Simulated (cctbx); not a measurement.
# What bonding does to the structure factors of TaS₂

TaS₂ in the trigonal space group P3̄m1, a = 3.398 Å and c = 6.731 Å. Static structure factors of the conventional cell, from a density by PBE in GPAW (a 450 eV cutoff and 6 × 6 × 3 k-points), are set against those of free spherical atoms at the same places. The geometry is the one relaxed with PBE. The right panel gives the relative changes of the structure factors for X-rays and for electrons, without the weakest reflections.

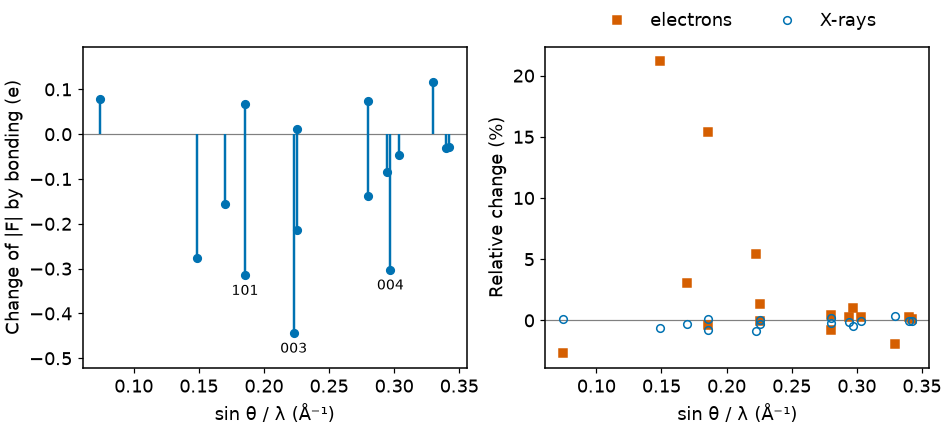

Among the reflections shown the largest change is on 003: |F| goes from 50.63 to 50.19 e, a change of −0.9 %. Electrons feel the nuclei and the electrons together, and at low angles the two nearly cancel, so the same change of density weighs more: for electrons the structure factor of 002 changes by 21.2 %, for X-rays by −0.7 %.

Unless a measurement is named, the values are calculated.

Measured cost of this study's runs, whether or not they are used above (TaS2), on shared hosts:

| program | run | level | atoms | k-mesh | cutoff | hardware | wall time |
| --- | --- | --- | --- | --- | --- | --- | --- |
| GPAW | SCF and density | PBE | 3 | 6×6×3 | 450 eV | 4 MPI ranks of Arm Neoverse V2 | 5.3 s |
| cctbx | structure factors | – | – | – | – | 1 thread of Arm Neoverse V2 | 0.21 s |

Each time is that of one step. Some steps read the files of earlier runs, which need not all be listed here.
